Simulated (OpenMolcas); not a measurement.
# Excited-state calculation, with input and output: PF5 (part 1 of 4)

- system: PF5, multiplicity 3
- method: CASPT2/ANO-RCC-VDZP, DKH2 (OpenMolcas 26.06)

The geometry is that of the parent species in another charge or spin state. The geometry comes from this level: PBE0-D4/def2-TZVP.

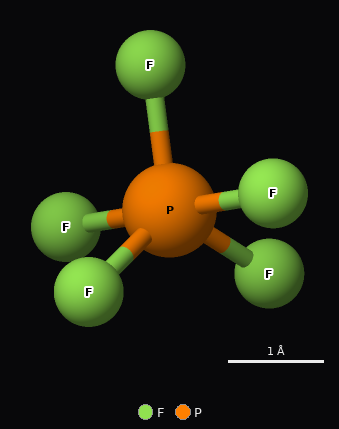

**Figure 1.** The input geometry (ball-and-stick view, seen at a tilt).

## The input
```
* F5P CASPT2
&GATEWAY
Coord
6
angstrom
F       -0.029730      -1.188600       0.981750
P        0.000000       0.000000       0.000000
F       -1.313890       0.531260      -0.607420
F        0.153700      -1.003060      -1.209740
F        1.343610       0.657350      -0.374340
F       -0.153690       1.003060       1.209740
Basis=ANO-RCC-VDZP
Group=NoSym
RICD
&SEWARD
&RASSCF
FileOrb=$CurrDir/step2.RasOrb
Spin=3
Nactel=6 0 0
Inactive=27
Ras2=6
CIRoot=3 3 1
OrbListing=Nothing
&CASPT2
XMultistate=all
IPEA=0.25
Shift=0.1
```

Command:
```bash
export MOLCAS_MEM=1860
pymolcas step4.inp > step4.log
```

## The program's output
```
--- Start Module: gateway ---

                                              &GATEWAY

                       available to each process: 1.9 GB of memory, 1 thread

++    Symmetry information:
      ---------------------

                    Character Table for C1

                             E
                    a        1  x, y, xy, Rz, z, xz, Ry, yz, Rx, I
--

++    Basis set information:
      ----------------------

      Basis set label: F.ANO-RCC...3S2P1D.

      Electronic valence basis set:
      ------------------
      Associated Effective Charge   9.000000 au
      Associated Actual Charge      9.000000 au
      Nuclear Model: Point charge

      Shell  nPrim  nBasis  Cartesian Spherical Contaminant
         s      14       3        X
         p       9       2        X
         d       4       1                 X

      Basis set label: P.ANO-RCC...4S3P1D.

      Electronic valence basis set:
      ------------------
      Associated Effective Charge  15.000000 au
      Associated Actual Charge     15.000000 au
      Nuclear Model: Point charge

      Shell  nPrim  nBasis  Cartesian Spherical Contaminant
         s      17       4        X
         p      12       3        X
         d       5       1                 X

      Basis set label: F.ANO-RCC...3S2P1D.

      Electronic valence basis set:
      ------------------
      Associated Effective Charge   9.000000 au
      Associated Actual Charge      9.000000 au
      Nuclear Model: Point charge

      Shell  nPrim  nBasis  Cartesian Spherical Contaminant
         s      14       3        X
         p       9       2        X
         d       4       1                 X
--

++    Molecular structure info:
      -------------------------

                    ************************************************
                    **** Cartesian Coordinates / bohr, angstrom ****
                    ************************************************

     Center  Label                x              y              z                     x              y              z
        1      F1              -0.056182      -2.246128       1.855239             -0.029730      -1.188600       0.981750
        2      P2               0.000000       0.000000       0.000000              0.000000       0.000000       0.000000
        3      F3              -2.482892       1.003936      -1.147857             -1.313890       0.531260      -0.607420
        4      F4               0.290451      -1.895509      -2.286077              0.153700      -1.003060      -1.209740
        5      F5               2.539055       1.242211      -0.707400              1.343610       0.657350      -0.374340
        6      F6              -0.290432       1.895509       2.286077             -0.153690       1.003060       1.209740

                    ***************************************
                    *    InterNuclear Distances / bohr    *
                    ***************************************

               1 F1            2 P2            3 F3            4 F4            5 F5            6 F6
    1 F1       0.000000
    2 P2       2.913788        0.000000
    3 F3       5.046824        2.913798        0.000000
    4 F4       4.170562        2.983867        4.170582        0.000000
    5 F5       5.046869        2.913813        5.046854        4.170579        0.000000
    6 F6       4.170570        2.983865        4.170575        5.967733        4.170576        0.000000

                    *******************************************
                    *    InterNuclear Distances / angstrom    *
                    *******************************************

               1 F1            2 P2            3 F3            4 F4            5 F5            6 F6
    1 F1       0.000000
    2 P2       1.541910        0.000000
    3 F3       2.670664        1.541915        0.000000
    4 F4       2.206966        1.578995        2.206977        0.000000
    5 F5       2.670688        1.541923        2.670680        2.206975        0.000000
    6 F6       2.206971        1.578994        2.206973        3.157988        2.206974        0.000000

                    **************************************
                    *    Valence Bond Angles / degree    *
                    **************************************
                          Atom centers                 Phi
                      1 F1       2 P2       3 F3       120.00
                      1 F1       2 P2       4 F4        90.00
                      1 F1       2 P2       5 F5       120.00
                      1 F1       2 P2       6 F6        90.00
                      3 F3       2 P2       4 F4        90.00
                      3 F3       2 P2       5 F5       120.00
                      3 F3       2 P2       6 F6        90.00
                      4 F4       2 P2       5 F5        90.00
                      4 F4       2 P2       6 F6       180.00
                      5 F5       2 P2       6 F6        90.00
--

            Nuclear Potential Energy            407.73298236 au

--- Stop Module: gateway /rc=_RC_ALL_IS_WELL_ ---

--- Start Module: seward ---

                                              &SEWARD

                       available to each process: 1.9 GB of memory, 1 thread

               SEWARD will generate:
                  Multipole Moment integrals up to order  2
                  Kinetic Energy integrals
                  Nuclear Attraction integrals (point charge)
                  One-Electron Hamiltonian integrals
                  Velocity integrals
                  Relativistic Douglas-Kroll-Hess integrals:
                    - Parametrization         : EXP
                    - DKH order of Hamiltonian: 2
                    - DKH order of Properties : 0
                         - multipole moment operators
                         - electric potential operators
                         - contact operators
                  Orbital angular momentum around ( -0.0000   0.0000  -0.0000 )
                  Velocity quadrupole around ( -0.0000   0.0000  -0.0000 )
                  Atomic mean-field integrals
                  RI decomposed two-electron repulsion integrals stored Cholesky style
                   - acCD auxiliary basis
                   - CD Threshold:   1.00E-04

                   Integrals are discarded if absolute value <: 1.00E-14
                   Integral cutoff threshold is set to       <: 1.00E-16

            Nuclear Potential Energy            407.73298236 au

      Basis set specifications :
      Symmetry species         a
      Basis functions           88

--- Stop Module: seward /rc=_RC_ALL_IS_WELL_ ---
--- Module seward spent 2 seconds ---

--- Start Module: rasscf ---

                                              &RASSCF

                       available to each process: 1.9 GB of memory, 1 thread

      Header of the ONEINT file:
      --------------------------

      OrdInt status: non-squared

      Cartesian coordinates in angstrom:
      -----------------------------------------------------
      No.  Label        X            Y            Z
      -----------------------------------------------------
       1   F1        -0.02973000  -1.18860000   0.98175000
       2   P2         0.00000000   0.00000000   0.00000000
       3   F3        -1.31389000   0.53126000  -0.60742000
       4   F4         0.15370000  -1.00306000  -1.20974000
       5   F5         1.34361000   0.65735000  -0.37434000
       6   F6        -0.15369000   1.00306000   1.20974000
      -----------------------------------------------------
      Nuclear repulsion energy =  407.73298236

++    Wave function specifications:
      -----------------------------

      Number of closed shell electrons          54
      Number of electrons in active shells       6
      Max number of holes in RAS1 space          0
      Max nr of electrons in RAS3 space          0
      Number of inactive orbitals               27
      Number of active orbitals                  6
      Number of secondary orbitals              55
      Spin quantum number                      1.0
      State symmetry                             1
--

++    Orbital specifications:
      -----------------------

      Symmetry species                           1
                                                 a
      Frozen orbitals                            0
      Inactive orbitals                         27
      Active orbitals                            6
      RAS1 orbitals                              0
      RAS2 orbitals                              6
      RAS3 orbitals                              0
      Secondary orbitals                        55
      Deleted orbitals                           0
      Number of basis functions                 88
--

++    CI expansion specifications:
      ----------------------------

      Number of CSFs                           189
      Number of determinants                   225
      Number of root(s) required                 3
      Root chosen for geometry opt.              3
      CI roots used                              1     2     3
      weights                                0.333 0.333 0.333
      highest root included in the CI            3
      max. size of the explicit Hamiltonian    189
--

++    Optimization specifications:
      ----------------------------

      RASSCF algorithm: LK RI/DF
      Maximum number of macro iterations       200
      Maximum number of SX iterations          100
      Threshold for RASSCF energy            1.000E-08
      Threshold for max MO rotation          1.000E-01
      Threshold for max BLB element          1.000E-04
      Level shift parameter                  5.000E-01
      Make Quasi-Newton update
--

      The MO-coefficients are taken from the file:
      step2.RasOrb
      Title: RASSCF average (pseudo-natural) orbitals

      Total molecular charge    0.00

      ************************************************************************************************************************
      *                                            Wave function control section                                             *
      ************************************************************************************************************************

                                         RASSCF iterations: Energy and convergence statistics
                                         ----------------------------------------------------

          iter iter root      energy       change     param      element    value   shift minimum  type update hh:mm:ss
 Nr of preliminary CI iterations:   1
        1   1   16    0  -839.03144056    0.00E+00  -1.07E-01*  12  28 1 -6.19E-02*  0.72   0.00    SX    NO    0:00:00
        2   1   12    0  -839.05288942   -2.14E-02* -5.16E-02   12  28 1 -3.07E-02*  0.67   0.00    SX    NO    0:00:00
        3   1   10    0  -839.05835367   -5.46E-03*  3.88E-02   12  28 1 -1.64E-02*  0.66   0.00    SX    NO    0:00:00
        4   1    9    0  -839.06010173   -1.75E-03* -2.92E-02   12  28 1 -9.31E-03*  0.66   0.00    SX    NO    0:00:00
        5   1    9    0  -839.06075532   -6.54E-04* -3.75E-02   12  28 1 -5.55E-03*  0.66   2.50    LS   YES    0:00:00
        6   1    8    0  -839.06116590   -4.11E-04*  2.24E-02   28  40 1  2.04E-03*  0.65   1.35    QN   YES    0:00:00
        7   1    8    0  -839.06124769   -8.18E-05* -1.58E-02   31  40 1 -1.17E-03*  0.65   1.61    QN   YES    0:00:00
        8   1    8    0  -839.06128309   -3.54E-05* -4.54E-03   31  40 1 -7.04E-04*  0.65   1.43    QN   YES    0:00:00
        9   1    8    0  -839.06129288   -9.79E-06* -1.73E-03   28  40 1 -3.70E-04*  0.65   1.40    QN   YES    0:00:00
       10   1    7    0  -839.06129575   -2.87E-06*  1.47E-03   28  40 1 -2.71E-04*  0.65   1.45    QN   YES    0:00:00
       11   1    7    0  -839.06129676   -1.02E-06* -6.50E-04   28  35 1 -1.30E-04*  0.65   1.37    QN   YES    0:00:00
       12   1    7    0  -839.06129706   -2.97E-07*  3.30E-04   31  35 1 -5.91E-05   0.65   1.35    QN   YES    0:00:00
       13   1    6    0  -839.06129715   -9.06E-08*  3.79E-04   28  40 1  4.90E-05   0.65   1.43    QN   YES    0:00:00
       14   1    6    0  -839.06129719   -4.13E-08*  5.40E-04   28  40 1  3.25E-05   0.65   1.65    QN   YES    0:00:00
       15   1    6    0  -839.06129722   -3.24E-08*  8.70E-04   28  35 1  2.69E-05   0.65   1.85    QN   YES    0:00:00
       16   1    6    0  -839.06129726   -3.71E-08* -1.66E-03   28  40 1 -3.02E-05   0.65   2.09    QN   YES    0:00:00
       17   1    6    0  -839.06129732   -5.94E-08* -3.36E-03   28  40 1 -6.50E-05   0.65   2.15    QN   YES    0:00:00
       18   1    7    0  -839.06129743   -1.09E-07* -6.92E-03   28  40 1 -9.67E-05   0.65   2.11    QN   YES    0:00:00
       19   1    7    0  -839.06129765   -2.15E-07* -1.40E-02   28  35 1 -1.19E-04*  0.65   1.99    QN   YES    0:00:00
       20   1    7    0  -839.06129807   -4.27E-07* -2.69E-02   28  35 1 -1.78E-04*  0.65   1.82    QN   YES    0:00:00
       21   1    7    0  -839.06129890   -8.27E-07* -4.35E-02   28  35 1 -2.25E-04*  0.65   1.55    QN   YES    0:00:00
       22   1    7    0  -839.06130023   -1.33E-06* -4.21E-02   31  38 1  3.40E-04*  0.65   1.24    QN   YES    0:00:00
       23   1    8    0  -839.06130214   -1.91E-06* -5.75E-02   31  38 1  4.57E-04*  0.65   1.42    QN   YES    0:00:00
       24   1    8    0  -839.06130634   -4.20E-06* -3.32E-02   31  38 1  5.73E-04*  0.64   1.31    QN   YES    0:00:00
       25   1    8    0  -839.06131303   -6.69E-06* -4.41E-02   28  40 1  6.57E-04*  0.64   1.71    QN   YES    0:00:00
       26   1    8    0  -839.06132053   -7.50E-06*  3.54E-02   28  35 1  7.28E-04*  0.64   2.02    QN   YES    0:00:00
       27   1    8    0  -839.06133324   -1.27E-05* -7.06E-02   28  35 1  8.29E-04*  0.63   1.20    QN   YES    0:00:00
       28   1    8    0  -839.06133729   -4.06E-06* -2.73E-02   19  33 1  5.73E-04*  0.62   0.74    QN   YES    0:00:00
       29   1    8    0  -839.06134574   -8.44E-06* -5.66E-03   31  40 1 -3.51E-04*  0.62   1.43    QN   YES    0:00:00
       30   1    7    0  -839.06134842   -2.69E-06* -3.19E-03   28  40 1 -2.29E-04*  0.63   1.40    QN   YES    0:00:00
       31   1    7    0  -839.06134939   -9.66E-07*  8.35E-04   28  35 1 -1.59E-04*  0.63   1.44    QN   YES    0:00:00
       32   1    7    0  -839.06134989   -5.00E-07* -6.85E-04   31  39 1 -1.03E-04*  0.63   1.50    QN   YES    0:00:00
       33   1    7    0  -839.06135020   -3.06E-07* -8.10E-04   31  40 1  7.54E-05   0.63   1.52    QN   YES    0:00:00
       34   1    7    0  -839.06135039   -1.97E-07* -9.71E-04   28  35 1  6.59E-05   0.63   1.56    QN   YES    0:00:00
       35   1    7    0  -839.06135053   -1.40E-07* -1.20E-03   28  35 1  6.25E-05   0.63   1.62    QN   YES    0:00:00
       36   1    7    0  -839.06135065   -1.13E-07* -1.72E-03   31  39 1  4.34E-05   0.63   1.77    QN   YES    0:00:00
       37   1    6    0  -839.06135077   -1.22E-07* -2.72E-03   31  35 1  6.15E-05   0.63   1.92    QN   YES    0:00:00
       38   1    7    0  -839.06135093   -1.60E-07*  4.56E-03   31  35 1  9.58E-05   0.63   2.02    QN   YES    0:00:00
       39   1    7    0  -839.06135117   -2.39E-07*  7.46E-03   31  35 1  1.20E-04*  0.63   2.00    QN   YES    0:00:00
       40   1    7    0  -839.06135153   -3.61E-07*  1.10E-02   31  35 1  1.20E-04*  0.62   1.87    QN   YES    0:00:00
       41   1    7    0  -839.06135202   -4.97E-07*  1.31E-02   21  38 1 -9.89E-05   0.62   1.69    QN   YES    0:00:00
       42   1    7    0  -839.06135257   -5.47E-07*  1.17E-02   31  34 1 -1.25E-04*  0.62   1.55    QN   YES    0:00:00
       43   1    7    0  -839.06135304   -4.71E-07*  9.02E-03   31  34 1 -1.49E-04*  0.62   1.52    QN   YES    0:00:00
       44   1    7    0  -839.06135343   -3.85E-07* -8.31E-03   31  34 1 -1.52E-04*  0.62   1.65    QN   YES    0:00:00
       45   1    7    0  -839.06135382   -3.94E-07* -1.05E-02   31  35 1 -1.39E-04*  0.62   1.88    QN   YES    0:00:00
       46   1    7    0  -839.06135433   -5.12E-07* -1.33E-02   31  35 1 -1.19E-04*  0.62   1.93    QN   YES    0:00:00
       47   1    7    0  -839.06135495   -6.17E-07* -1.19E-02   28  40 1 -1.45E-04*  0.62   1.75    QN   YES    0:00:00
       48   1    7    0  -839.06135546   -5.12E-07* -5.75E-03   28  35 1 -1.10E-04*  0.62   1.54    QN   YES    0:00:00
       49   1    7    0  -839.06135571   -2.42E-07* -1.38E-03   28  35 1 -7.63E-05   0.62   1.38    QN   YES    0:00:00
       50   1    6    0  -839.06135577   -6.14E-08* -6.17E-04   28  35 1 -2.83E-05   0.62   1.33    QN   YES    0:00:00
       51   1    5    0  -839.06135578   -1.31E-08*  1.46E-04   28  40 1  1.32E-05   0.62   1.39    QN   YES    0:00:00
       52   1    5    0  -839.06135578   -3.60E-09   1.15E-04   28  40 1  6.74E-06   0.62   1.35    QN   YES    0:00:00
      Convergence after 52 iterations
       53   1    5    0  -839.06135578   -8.18E-10   1.15E-04   28  35 1  3.97E-06   0.62   1.35    QN   YES    0:00:00

      ************************************************************************************************************************
                                                      Wave function printout:
                       occupation of active orbitals, and spin coupling of open shells (u,d: Spin up or down)
      ************************************************************************************************************************

      Note: transformation to natural orbitals
      has been made, which may change the order of the CSFs.

      printout of CI-coefficients larger than  0.05 for root  1
      energy=    -839.088982
      conf/sym  111111     Coeff  Weight
             1  22uu00  -0.81516 0.66448
             7  u22u00  -0.56967 0.32453
```

The OpenMolcas run behind this (6 atoms in its input) took 22 s (wall time) on one thread of Intel Xeon 6975P-C (Granite Rapids). The host was shared with other jobs, which can slow a run.
